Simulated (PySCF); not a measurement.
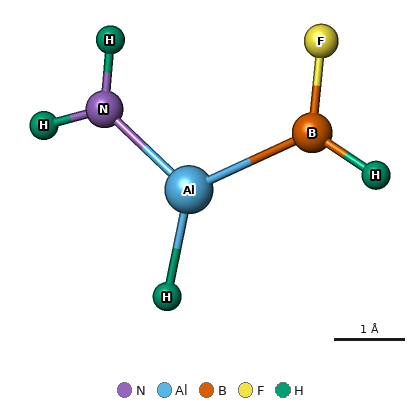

*The input geometry (ball-and-stick view, seen at a tilt). Sticks mark near contacts.*

Bond lengths as drawn: Al–B 2.17 Å, Al–H 1.59 Å, Al–N 1.77 Å, B–F 1.33 Å, B–H 1.21 Å and H–N 1.01 Å.

**Run report: AlBNH₄F, excited-state calculation**

- system: AlBNH₄F
- method: CIS/aug-pc-1, RHF (PySCF 2.14.0)

The geometry comes from this level: PBE0-D4/def2-TZVP.

## The program's output
```
converged SCF energy = -422.830156129028
total energy: -422.83015613 hartree
Excitation energies (eV)
[4.29075966 6.94069991 6.95481354]

** Singlet excitation energies and oscillator strengths **
state   eV      nm      f
  1    4.2908    289.0   0.01570
  2    6.9407    178.6   0.07467
  3    6.9548    178.3   0.04958
```

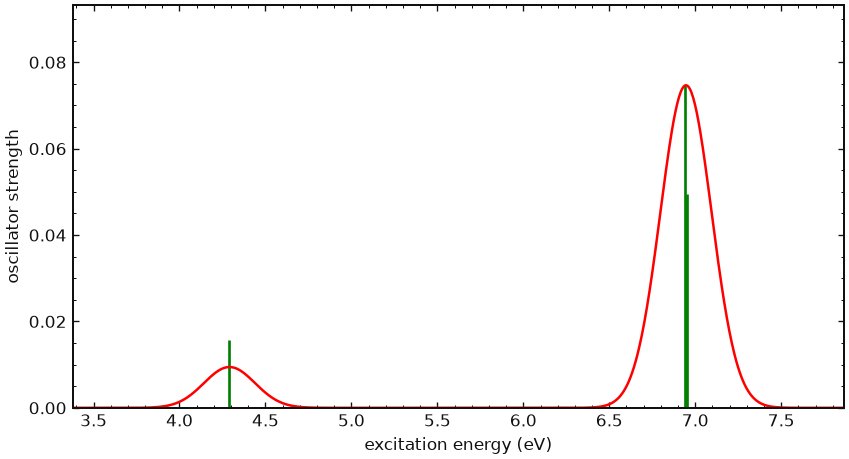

*Computed excitations as sticks (degenerate states added up, dark ones marked on the axis), with a Gaussian envelope of 0.35 eV full width at half maximum, scaled to the tallest.*

Of the 3 states the lowest lies at 4.29 eV (f = 0.016); the strongest line is at 6.94 eV, or 179 nm (f = 0.075).

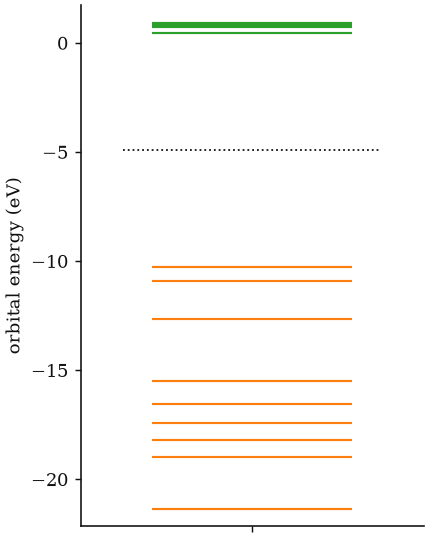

*Orbital energies near the frontier (SCF reference); the dotted line parts filled from empty levels, and levels within 0.02 eV of each other stand side by side.*

Highest filled −10.28 eV, lowest empty 0.47 eV, 10.75 eV apart.

This output came from the following input.

## The input (job.py)
```python
from pyscf import gto, scf, tdscf

system = gto.M(
    atom='''
N   -1.034900   1.238000   0.178100
Al   0.358400   0.247200   0.637000
B    0.824000  -1.438600  -0.645900
F    0.022100  -1.693000  -1.675500
H   -1.365500   2.050100   0.674400
H   -1.614500   1.063500  -0.627700
H    1.149400   0.679500   1.946200
H    1.753200  -2.203800  -0.542400
''',
    verbose=3,
    charge=0,
    max_memory=1860,
    basis='aug-pc-1',
)

mf = scf.RHF(system)
mf.conv_tol = 1e-10
mf.kernel()
if not mf.converged:
    mf = mf.newton().run(mf.mo_coeff, mf.mo_occ)

e_final = mf.e_tot
print(f'total energy: {e_final:.8f} hartree')

td = mf.TDA()
td.nstates = 3
td.kernel()
td.analyze()
roots = td.e * 27.211386
osc = td.oscillator_strength()
print('state   eV      nm      f')
for i, (w, f) in enumerate(zip(roots, osc), 1):
    print('%3d %9.4f %8.1f %9.5f' % (i, w, 1239.842 / w, f))
```

Command:
```bash
OMP_NUM_THREADS=1 python job.py
```

## Key numbers

```csv
quantity,value
outcome,converged
total energy,−422.830156 hartree
basis functions,132
HOMO of the SCF reference,−10.28 eV
LUMO of the SCF reference,0.47 eV
lowest excitation,4.29 eV
hardware,"1 thread of Arm Neoverse V1, 24 GiB of memory available, shared host"
wall time,69 s
peak memory,0.44 GiB
```
